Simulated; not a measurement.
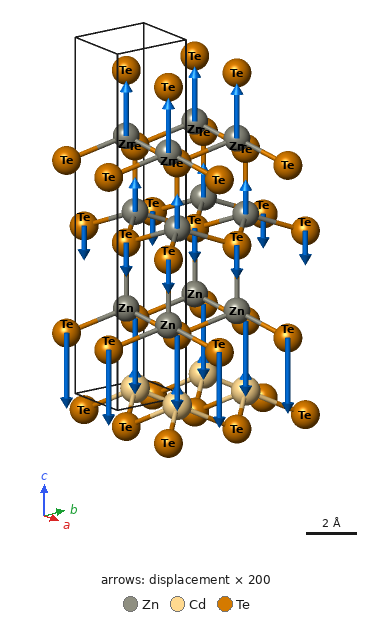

This is a relaxation of solid Zn₃CdTe₄ (a generated structure, set up in P3m1). The starting structure is drawn; blue arrows show the displacements (the part carried along by the change of the cell is left out), 200 times their true length.

Style: ball-and-stick. Shown: the cell of the calculation, repeated 2 × 2 × 1 with one cell outlined, slightly off an axis.

The calculation used DFT PBE, scalar-relativistic, plane waves, PAW.

Input
```yaml
crystal:
  lattice:
    - [4.4809982089, 0.0, 0.0]
    - [-2.2404991045, 3.8806582832, 0.0]
    - [0.0, 0.0, 14.4834909784]
  atoms:
    - { symbol: Zn, position: [0.3333333333, 0.6666666667, 0.4996989183] }
    - { symbol: Zn, position: [0.6666666667, 0.3333333333, 0.2570917385] }
    - { symbol: Zn, position: [0.6666666667, 0.3333333333, 0.7417333694] }
    - { symbol: Cd, position: [0.3333333333, 0.6666666667, 0.0031518737] }
    - { symbol: Te, position: [0.3333333333, 0.6666666667, 0.1988386779] }
    - { symbol: Te, position: [0.3333333333, 0.6666666667, 0.6833509776] }
    - { symbol: Te, position: [0.6666666667, 0.3333333333, 0.4409388237] }
    - { symbol: Te, position: [0.6666666667, 0.3333333333, 0.9251956209] }
basis:
  ecutwfc: 420
kpoints:
  mp_grid: { grid: [6, 6, 2] }
hamiltonian:
  xc: pbe
scf:
  occupations: { method: gaussian, width: 0.02 }
output:
  forces: true
  stress: true
  eigenvalues: true
relax:
  adjacent_minimum: "off"
  f_tol: 0.01
  max_steps: 80
  cell: { stress_tol: 0.05 }
```

Launched with:
```bash
dft run input.yaml --threads 4 --pin off --max-ram 8192MiB --backend cpu --events-out ev --progress --plain --runs-dir out
```

Atoms of which element are displaced furthest, and by how much?

Tellurium: up to 0.015 Å, against 0.011 Å for zinc.

Describe the change and its energy.

After 3 accepted moves (4 points after the start) the energy has fallen by 19.6 meV per cell of the calculation. The largest force component goes from 0.11 to 0.0053 eV/Å. Pressure: −0.38 GPa at the start and −0.01 GPa at the end. The SCF was repeated once at an unchanged geometry on a basis and grid sized afresh for the cell, which shifted the energy by 0.7 meV per cell of the calculation at most. The atom that moves furthest relative to the cell is Te5 (0.015 Å along −c). Largest moves by element: Te 0.015 Å, Zn 0.011 Å, Cd 0.005 Å. The volume changes by −1.1 %, with a = b 4.481 → 4.432 Å (−1.1 %), c 14.483 → 14.648 Å (+1.1 %). Near-neighbour distances that change, for instance: Zn1–Te6 2.660 → 2.683 Å, Zn1–Te7 2.723 → 2.704 Å, Cd4–Te8 2.823 → 2.805 Å, Zn3–Te8 2.657 → 2.674 Å. The space group stays P3m1 (No. 156). Cost: 16 s on 4 threads of Intel(R) Xeon(R) 6975P-C (Granite Rapids) (shared host), peak memory 0.88 GiB.
